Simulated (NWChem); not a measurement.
**Single-point calculation of SiH₂O₃**

- system: SiH₂O₃
- method: MP2/6-31G*, RHF (NWChem 7.3.0)

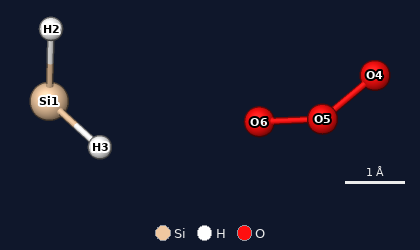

**Figure 1.** The input geometry (ball-and-stick view, seen at a tilt; atoms are numbered from 1 in the order of the input). Bond lengths as drawn: H–Si 1.53 Å and O–O 1.24 Å.

**Summary**

- outcome: converged
- total energy: −514.918665 hartree
- SCF energy: −514.253643 hartree
- correlation energy: −0.665022 hartree
- basis functions: 64
- hardware: 1 thread of Intel Xeon (Granite Rapids), 16 GiB of memory available, shared host
- wall time: 6.3 s
- peak memory: 0.13 GiB

**Input**
```
start run
title "H2O3Si energy"
memory stack 880 mb heap 220 mb global 1100 mb

geometry noautosym nocenter noautoz
  Si   -0.491200    0.468600   -0.213600
  H     0.840300    0.578600    0.522500
  H    -0.349100   -1.047200   -0.308900
  O     1.889930   -0.873690   -5.309060
  O     1.031470   -1.163790   -4.465610
  O     0.263760   -0.273730   -4.077150
end

basis spherical bse
  * library 6-31G*
end

scf
  thresh 1e-08
  maxiter 80
  print low
end

mp2
  freeze core 8
  tight
end

task mp2 energy
```

Launch command:
```bash
nwchem run.nw > run.out
```

**What the program printed**
```
Northwest Computational Chemistry Package (NWChem) 7.3.0
             --------------------------------------------------------

           Job information
           ---------------

    nwchem branch   = 7.3.0
    use scalapack   = T
    input           = run.nw
    prefix          = run.
    data base       = ./run.db
    status          = startup
    nproc           =        1

           Memory information
           ------------------

    heap     =     28835838 doubles =      220.0 Mbytes
    stack    =    115343355 doubles =      880.0 Mbytes
    global   =    144179200 doubles =     1100.0 Mbytes (distinct from heap & stack)
    total    =    288358393 doubles =     2200.0 Mbytes
    verify   = yes
    hardfail = no

           Directory information
           ---------------------

  0 permanent = .
  0 scratch   = .

                                NWChem Input Module
                                -------------------

                                   H2O3Si energy
                                   -------------

 Scaling coordinates for geometry "geometry" by  1.889725989
 (inverse scale =  0.529177249)

                             Geometry "geometry" -> ""
                             -------------------------

 Output coordinates in angstroms (scale by  1.889725989 to convert to a.u.)

  No.       Tag          Charge          X              Y              Z
 ---- ---------------- ---------- -------------- -------------- --------------
    1 Si                  14.0000    -0.49120000     0.46860000    -0.21360000
    2 H                    1.0000     0.84030000     0.57860000     0.52250000
    3 H                    1.0000    -0.34910000    -1.04720000    -0.30890000
    4 O                    8.0000     1.88993000    -0.87369000    -5.30906000
    5 O                    8.0000     1.03147000    -1.16379000    -4.46561000
    6 O                    8.0000     0.26376000    -0.27373000    -4.07715000

      Atomic Mass
      -----------

      Si                27.976930
      H                  1.007825
      O                 15.994910

 Effective nuclear repulsion energy (a.u.)     123.2022259075

            Nuclear Dipole moment (a.u.)
            ----------------------------
        X                 Y               Z
 ---------------- ---------------- ----------------
    36.0856027656   -23.4285960393  -214.6565450701

            XYZ format geometry
            -------------------
     6
 geometry
 Si                   -0.49120000     0.46860000    -0.21360000
 H                     0.84030000     0.57860000     0.52250000
 H                    -0.34910000    -1.04720000    -0.30890000
 O                     1.88993000    -0.87369000    -5.30906000
 O                     1.03147000    -1.16379000    -4.46561000
 O                     0.26376000    -0.27373000    -4.07715000

 ==============================================================================
                                internuclear distances
 ------------------------------------------------------------------------------
       center one      |      center two      | atomic units |  angstroms
 ------------------------------------------------------------------------------
    2 H                |   1 Si               |     2.88258  |     1.52540
    3 H                |   1 Si               |     2.88264  |     1.52543
    5 O                |   4 O                |     2.33939  |     1.23795
    6 O                |   5 O                |     2.33936  |     1.23794
 ------------------------------------------------------------------------------
                         number of included internuclear distances:          4
 ==============================================================================

 ==============================================================================
                                 internuclear angles
 ------------------------------------------------------------------------------
        center 1       |       center 2       |       center 3       |  degrees
 ------------------------------------------------------------------------------
    2 H                |   1 Si               |   3 H                |    91.17
    4 O                |   5 O                |   6 O                |   118.38
 ------------------------------------------------------------------------------
                            number of included internuclear angles:          2
 ==============================================================================

 Summary of "ao basis" -> "" (spherical)
 ------------------------------------------------------------------------------
       Tag                 Description            Shells   Functions and Types
 ---------------- ------------------------------  ------  ---------------------
 *                           6-31G*                   on all atoms

                      Basis "ao basis" -> "ao basis" (spherical)
                      -----
  [basis functions not shown]

 Summary of "ao basis" -> "ao basis" (spherical)
 ------------------------------------------------------------------------------
       Tag                 Description            Shells   Functions and Types
 ---------------- ------------------------------  ------  ---------------------
 Si                          6-31G*                  8       18   4s3p1d
 H                           6-31G*                  2        2   2s
 O                           6-31G*                  6       14   3s2p1d

                                 NWChem SCF Module
                                 -----------------

                                   H2O3Si energy

  ao basis        = "ao basis"
  functions       =    64
  atoms           =     6
  closed shells   =    20
  open shells     =     0
  charge          =   0.00
  wavefunction    = RHF
  input vectors   = atomic
  output vectors  = ./run.movecs
  use symmetry    = F
  symmetry adapt  = F

 Forming initial guess at       0.0s

 Starting SCF solution at       0.1s

       Final RHF  results
       ------------------

         Total SCF energy =   -514.253642554543
      One-electron energy =   -955.100661703755
      Two-electron energy =    317.644793241668
 Nuclear repulsion energy =    123.202225907544

        Time for solution =      4.8s

                   NWChem MP2 Semi-direct Energy/Gradient Module
                   ---------------------------------------------

                                   H2O3Si energy

  Basis functions       =     64
  Molecular orbitals    =     64
  Frozen core           =      8
  Frozen virtuals       =      0
  Active alpha occupied =     12
  Active beta occupied  =     12
  Active alpha virtual  =     44
  Active beta virtual   =     44
  Use MO symmetry       = F
  Use skeleton AO sym   = F

  AO/Fock/Back tols     =   1.0D-11  1.0D-11  1.0D-11

 GA uses MA = F    GA memory limited = T

 Available:
  local mem=  1.26D+08
 global mem=  1.44D+08
 local disk=  0.00D+00
   1 passes of  12:        3145728                      21819                   3322813.
   1 passes of  12: M    126153527           G      144171008           F     123007799.

 Semi-direct pass number   1 of   1  for RHF alpha+beta  at        4.9s
 Done moints_semi at        5.4s
 Done maket at        5.5s
 Done multipass loop at        5.5s

          -------------------------------------------
          SCF energy                -514.253642554543
          Correlation energy          -0.665022078941
          Singlet pairs               -0.402727084362
          Triplet pairs               -0.262294994579
          Total MP2 energy          -514.918664633484
          -------------------------------------------

          ---------------------------------------------------
                    Spin Component Scaled (SCS) MP2
          Same spin pairs                     -0.174863329719
          Same spin scaling factor             0.333333333333
          Opposite spin pairs                 -0.490158749221
          Opposite spin scaling fact.          1.200000000000
          SCS-MP2 correlation energy          -0.646478275639
          Total SCS-MP2 energy              -514.900120830182
          ---------------------------------------------------

 -----------------------
 Task  times  cpu:        5.4s     wall:        5.4s
 Total times  cpu:        5.5s     wall:        5.5s
```
